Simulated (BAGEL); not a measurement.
# GaCl2O (SMILES [O][Ga]([Cl])[Cl]) at UHF/STO-3G (density fitting with qzvpp-jkfit)

What is the vertical ionisation energy of GaCl2O at UHF/STO-3G (density fitting with qzvpp-jkfit)? 

The results are computed with BAGEL 1.2.2.

2 further runs of the same task are left out: 2 set aside as unsound or not needed.

### 1 The system as given

GaCl2O has 4 atoms, charge 0, and is taken as a doublet. SMILES: `[O][Ga]([Cl])[Cl]`. The coordinates come from a PBE0-D4/def2-TZVP relaxation.

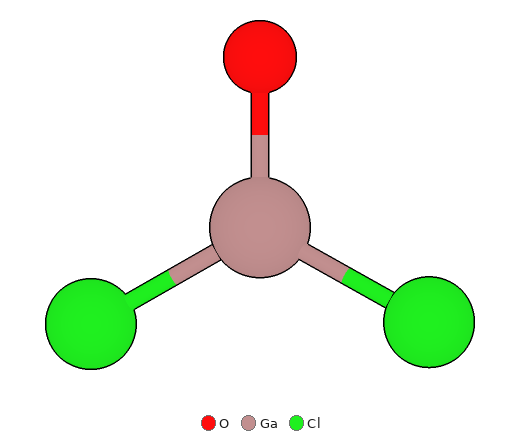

The structure, seen from a chosen angle (oxygen red, gallium pink, chlorine green).

### 2 A single-point energy at UHF/STO-3G (density fitting with qzvpp-jkfit)

The input, input.json:

```json
{ "bagel": [

{
  "title": "molecule",
  "basis": "sto-3g",
  "df_basis": "qzvpp-jkfit",
  "angstrom": true,
  "geometry": [
    { "atom": "O", "xyz": [       0.746300,       1.055700,       1.312100 ] },
    { "atom": "Ga", "xyz": [       0.035800,       0.016900,       0.034200 ] },
    { "atom": "Cl", "xyz": [       0.760400,      -1.952900,      -0.180900 ] },
    { "atom": "Cl", "xyz": [      -1.486800,       0.819800,      -1.185700 ] }
  ]
},

{
  "title": "uhf",
  "nopen": 1
},

{
  "title": "print",
  "file": "orbitals.molden",
  "orbitals": true
}

]}
```

Started as:

```
$ BAGEL_NUM_THREADS=1 BAGEL input.json > input.out
```

Output:

```text
* using 1 threads per process

  ===============================================================
  ===============================================================

  *** Geometry ***

  { "atom" : "O", "xyz" : [      1.410303,      1.994984,      2.479510 ] },
  { "atom" : "Ga", "xyz" : [      0.067652,      0.031936,      0.064629 ] },
  { "atom" : "Cl", "xyz" : [      1.436948,     -3.690446,     -0.341851 ] },
  { "atom" : "Cl", "xyz" : [     -2.809645,      1.549197,     -2.240648 ] },

  Number of auxiliary basis functions:      599

  Since a DF basis is specified, we compute 2- and 3-index integrals:
    o Being stored without compression. Storage requirement is 0.008 GB

  Number of basis functions:       41
  Number of electrons      :       73

    * METHOD: MOLECULE                             0.30

  *** Open-shell HF ***

  === Nuclear Repulsion ===
   421.6329536009

      * DIIS with orbital gradients will be used.

  === UHF iteration (sto-3g) ===
      0      -2883.35243652          0.06050973           0.13
      1      -2881.61229986          0.12379060           0.11
      2      -2874.81769097          0.16870701           0.11
      3      -2882.85582968          0.06718706           0.11
      4      -2883.64712781          0.05206629           0.11
      5      -2883.92056154          0.02485417           0.11
      6      -2884.01134195          0.00341284           0.11
      7      -2884.01407614          0.00032953           0.12
      8      -2884.01421070          0.00012535           0.11
      9      -2884.01424344          0.00005603           0.11
     10      -2884.01425671          0.00001584           0.11
     11      -2884.01425940          0.00000530           0.12
     12      -2884.01426039          0.00000255           0.13
     13      -2884.01426103          0.00000153           0.12
     14      -2884.01426129          0.00000116           0.11
     15      -2884.01426156          0.00000057           0.12
     16      -2884.01426158          0.00000028           0.11
     17      -2884.01426159          0.00000011           0.11
     18      -2884.01426159          0.00000004           0.11
     19      -2884.01426159          0.00000002           0.11
     20      -2884.01426159          0.00000001           0.12
    * SCF iteration converged.

    * S^2 (UHF) is 0.7678

    * Permanent dipole moment:
           (   -0.198766,    -0.290783,    -0.357338) a.u.

    * METHOD: UHF                                  2.55

    * METHOD: PRINT                                0.00

  ===============================================================
```

Run time: 3.3 s. Hardware: 1 thread of Intel Xeon Platinum 8488C (Sapphire Rapids), shared host; peak memory 0.092 GiB.

### 3 The singlet cation

The input, calc.json:

```json
{ "bagel": [

{
  "title": "molecule",
  "basis": "sto-3g",
  "df_basis": "qzvpp-jkfit",
  "angstrom": true,
  "geometry": [
    { "atom": "O", "xyz": [       0.746300,       1.055700,       1.312100 ] },
    { "atom": "Ga", "xyz": [       0.035800,       0.016900,       0.034200 ] },
    { "atom": "Cl", "xyz": [       0.760400,      -1.952900,      -0.180900 ] },
    { "atom": "Cl", "xyz": [      -1.486800,       0.819800,      -1.185700 ] }
  ]
},

{ "title": "hf", "charge": 1 },

{ "title": "print", "file": "orbitals.molden", "orbitals": true }

]}
```

Started as:

```
$ BAGEL_NUM_THREADS=1 BAGEL calc.json > calc.out
```

Output:

```text
* using 1 threads per process

  ===============================================================
  ===============================================================

  *** Geometry ***

  { "atom" : "O", "xyz" : [      1.410303,      1.994984,      2.479510 ] },
  { "atom" : "Ga", "xyz" : [      0.067652,      0.031936,      0.064629 ] },
  { "atom" : "Cl", "xyz" : [      1.436948,     -3.690446,     -0.341851 ] },
  { "atom" : "Cl", "xyz" : [     -2.809645,      1.549197,     -2.240648 ] },

  Number of auxiliary basis functions:      599

  Since a DF basis is specified, we compute 2- and 3-index integrals:
    o Being stored without compression. Storage requirement is 0.008 GB

  Number of basis functions:       41
  Number of electrons      :       73

    * METHOD: MOLECULE                             0.29

  *** RHF ***

  === Nuclear Repulsion ===
   421.6329536009

      * DIIS with orbital gradients will be used.

  === RHF iteration (sto-3g) ===
      0      -2881.77212429          0.05024904           0.07
      1      -2879.90542513          0.06869862           0.06
      2      -2882.36689715          0.03255044           0.06
      3      -2883.21043217          0.02802554           0.07
      4      -2883.41545783          0.01861514           0.06
      5      -2883.56778894          0.00850765           0.07
      6      -2883.61931278          0.00104703           0.07
      7      -2883.62026755          0.00082708           0.07
      8      -2883.62115833          0.00016964           0.06
      9      -2883.62121376          0.00008738           0.06
     10      -2883.62123421          0.00005123           0.06
     11      -2883.62124144          0.00001058           0.06
     12      -2883.62124163          0.00000382           0.06
     13      -2883.62124166          0.00000087           0.06
     14      -2883.62124166          0.00000037           0.05
     15      -2883.62124166          0.00000017           0.06
     16      -2883.62124166          0.00000012           0.06
     17      -2883.62124166          0.00000011           0.06
     18      -2883.62124166          0.00000009           0.05
     19      -2883.62124166          0.00000006           0.06
     20      -2883.62124166          0.00000002           0.06
     21      -2883.62124166          0.00000001           0.06
     22      -2883.62124166          0.00000000           0.06
    * SCF iteration converged.

    * Permanent dipole moment:
           (   -0.807302,    -1.180429,    -1.451723) a.u.

    * METHOD: HF                                   1.57

    * METHOD: PRINT                                0.00

  ===============================================================
```

Wall time 2.2 s (1 thread of Intel Xeon Platinum 8488C (Sapphire Rapids), shared host); peak memory 0.092 GiB.

### 4 Summary of results

Level: UHF/STO-3G (density fitting with qzvpp-jkfit).

| quantity | value |
| --- | --- |
| doublet GaCl2O: total energy | -2884.01426 Eh |
| doublet GaCl2O: dipole moment | 1.28 D |
| doublet GaCl2O: ⟨S²⟩ | 0.768 |
| singlet cation: total energy | -2883.62124 Eh |
| singlet cation: HOMO energy | -16.97 eV |
| singlet cation: LUMO energy | -7.67 eV |
| singlet cation: HOMO–LUMO gap | 9.30 eV |
| vertical ionisation energy (to the singlet cation) | 10.695 eV |

**Reading.** The vertical ionisation energy comes to 10.69 eV (247 kcal/mol). Only the singlet of the ionised species was computed; a triplet could lie lower. In a minimal basis such a difference can be off by several eV, whatever the method.
